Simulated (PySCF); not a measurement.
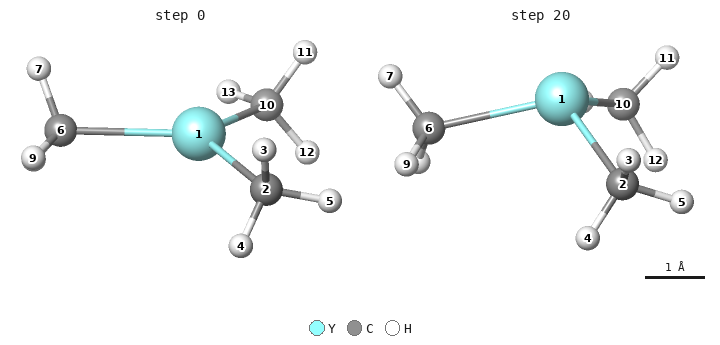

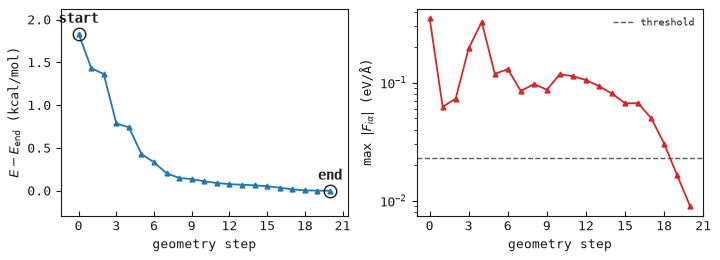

First and last geometry of a relaxation of C3H9Y, with the history of the run. The picture is a ball-and-stick view, seen from a free direction.

The start is a saddle point found before, displaced along its imaginary mode.

The calculation used RKS PBE0, Y def2-SVP with ECP28, C def2-SVP, H def2-SVP; non-relativistic Hamiltonian with scalar-relativistic core potentials; density fitting (PySCF 2.14.0). Set-up: symmetry kept (C3).

Q: Did the run converge, and what did it change?

A: It converged. The largest move after the best rigid fit is that of the Y atom, 0.64 Å. By element the largest moves are Y 0.64 Å, H 0.42 Å, C 0.15 Å. Near-neighbour distances that change, for instance: C–Y 2.363 → 2.340 Å, C–H 1.118 → 1.108 Å. Bond angles that change, for instance: C–Y–C 119.6° → 110.7°, Y–C–H 110.9° → 114.5°, Y–C–H 113.5° → 110.1°. The energy falls by 1.83 kcal/mol in 20 geometry steps. Largest force component: 0.35 eV/Å at the start, 0.0089 eV/Å at the end.

| step | E − E(0), kcal/mol | largest force component, eV/Å |
| --- | --- | --- |
| 0 | 0.00 | 0.3521 |
| 1 | -0.40 | 0.0624 |
| 2 | -0.47 | 0.0733 |
| 3 | -1.05 | 0.1957 |
| 4 | -1.09 | 0.3272 |
| 5 | -1.40 | 0.1188 |
| 6 | -1.50 | 0.1303 |
| 7 | -1.63 | 0.0848 |
| 8 | -1.68 | 0.0974 |
| 9 | -1.70 | 0.0872 |
| 10 | -1.72 | 0.1182 |
| 11 | -1.74 | 0.1134 |
| 12 | -1.76 | 0.1053 |
| 13 | -1.76 | 0.0935 |
| 14 | -1.77 | 0.0810 |
| 15 | -1.78 | 0.0669 |
| 16 | -1.80 | 0.0670 |
| 17 | -1.82 | 0.0501 |
| 18 | -1.83 | 0.0305 |
| 19 | -1.83 | 0.0164 |
| 20 | -1.83 | 0.0089 |

Timing: the PySCF run behind this (13 atoms in its input) took 2.3 min on 2 threads of AMD EPYC 7R43 (Zen 3). The host was shared with other jobs.
